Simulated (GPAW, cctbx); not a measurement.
# Where the spherical-atom model fails for ZrB

ZrB in the cubic space group Fm3̄m, with a = 4.900 Å. X-ray intensities were simulated from a density by PBE in GPAW (a 550 eV cutoff and 8 × 8 × 8 k-points), with known thermal motion and noise (60,000 counts for the strongest reflection, and 1 % on top), and then refined in cctbx with spherical atoms, as is usual. The goodness of fit tells how far the misfit exceeds the noise, for three ranges of the data; d is the spacing of the reflecting planes.

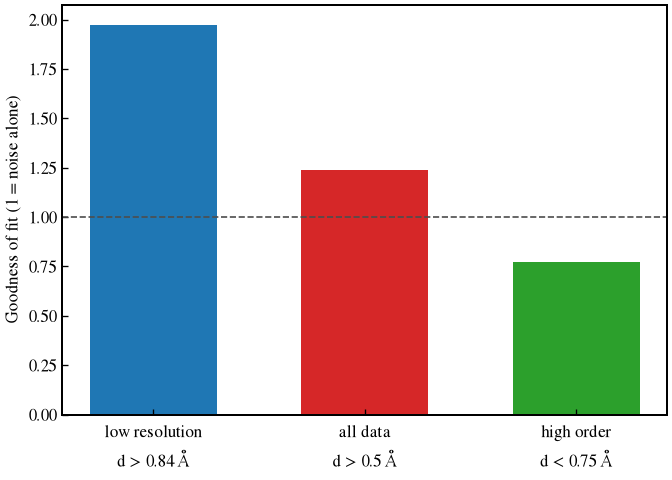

With the low-resolution data alone the goodness of fit is 2.0, with the high-order data 0.8. Electrons moved by bonding scatter mostly to low angles, and spherical atoms can't follow them there. In all three fits the displacement parameters stay within 5 % or three standard uncertainties of the true ones.

Whether ZrB takes this structure at room conditions isn't tested here.

Wall times of the underlying runs (ZrB), on shared hosts:

| program | run | level | atoms | k-mesh | cutoff | hardware | runs | wall time |
| --- | --- | --- | --- | --- | --- | --- | --- | --- |
| GPAW | SCF and density | PBE | 2 | 8×8×8 | 550 eV | 4 MPI ranks of Arm Neoverse V1 | 1 | 6.1 s |
| cctbx | simulated reflections | – | – | – | – | 1 thread of Arm Neoverse V1 | 1 | 0.29 s |
| cctbx | refinement | – | – | – | – | 1 thread of Arm Neoverse V1 | 3 | 0.37 to 0.39 s each |

Each time is that of one step. Some steps read the files of earlier runs, which need not all be listed here.
